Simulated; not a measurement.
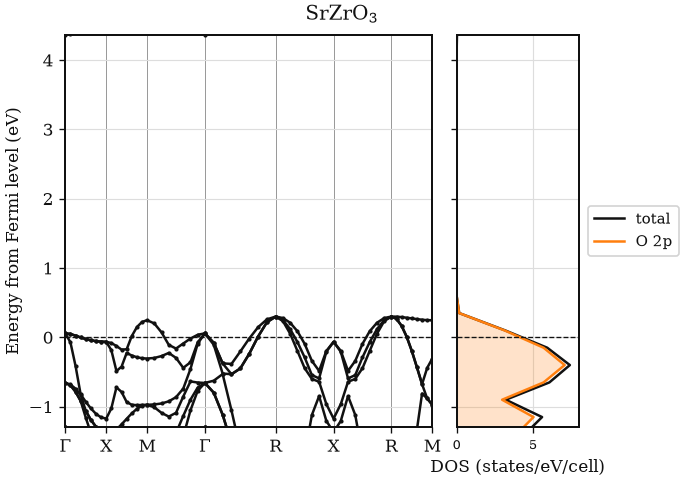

Simulated data, not a measurement (program: the program).

Band structure and density of states. Energies are counted from the Fermi level. The path runs straight from each named point to the next. The partial curves are projected on Löwdin-orthogonalised atomic shells.

Q: What lattice type does the k path imply?

A: A simple cubic lattice: the path Γ–X–M–Γ–R–X–R–M runs through the special points of its Brillouin zone.

This input was run:

```
crystal:
  lattice:
    - [4.107402, 0.0, 0.0]
    - [0.0, 4.107402, 0.0]
    - [0.0, 0.0, 4.107402]
  atoms:
    - { symbol: O, position: [0.5, 0.0, 0.0] }
    - { symbol: O, position: [0.0, 0.5, 0.0] }
    - { symbol: O, position: [0.0, 0.0, 0.5] }
    - { symbol: Sr, position: [0.5, 0.5, 0.5] }
    - { symbol: Zr, position: [0.0, 0.0, 0.0], spin: 1.0 }
kpoints:
  mp_grid: { grid: [6, 6, 6], shift: [0, 0, 0] }
  band_path:
    path:
      - [0.0, 0.0, 0.0]
      - [0.0, 0.5, 0.0]
      - [0.5, 0.5, 0.0]
      - [0.0, 0.0, 0.0]
      - [0.5, 0.5, 0.5]
      - [0.0, 0.5, 0.0]
      - [0.5, 0.5, 0.5]
      - [0.5, 0.5, 0.0]
    npoints: 8
magnetization:
  spin_polarized: true
scf:
  occupations: { method: fermi_dirac, width: 0.0364 }
  lower_state_search: "off"
  max_iter: 200
hamiltonian:
  pseudopotentials: { kind: paw }
  xc: pbe
basis:
  ecutwfc: 420
  fft_grid_basis: typed
total_charge: 1.0
output:
  forces: true
  stress: true
  eigenvalues: true
  bader: true
  populations: true
  elf: true
  write_potential: true
  volumetric_format: npy
  dos:
    e_range: [-12, 8]
    de: 0.05
    projected: { site_lists: { O: [O], Sr: [Sr], Zr: [Zr] } }
checkpoint:
  read: saved_state
```

Q: Metal, semiconductor or insulator?

A: A metal: 3 bands cross the Fermi level along this path.

Q: Where is the tallest peak in the window, and which states make it?

A: The tallest peak in the window is at −0.4 eV; by projected weight it is O 2p almost alone.

The run may have settled in a state above the lowest, so this need not be the ground state. The structure was built from a prototype or by substitution, so it need not be a known phase. Some starting moments didn't survive the run. The cell carries a charge of +1 e on a uniform background.

The run behind this (5 atoms in its input) took 56 s on one thread (processor not recorded). The program was a development build.
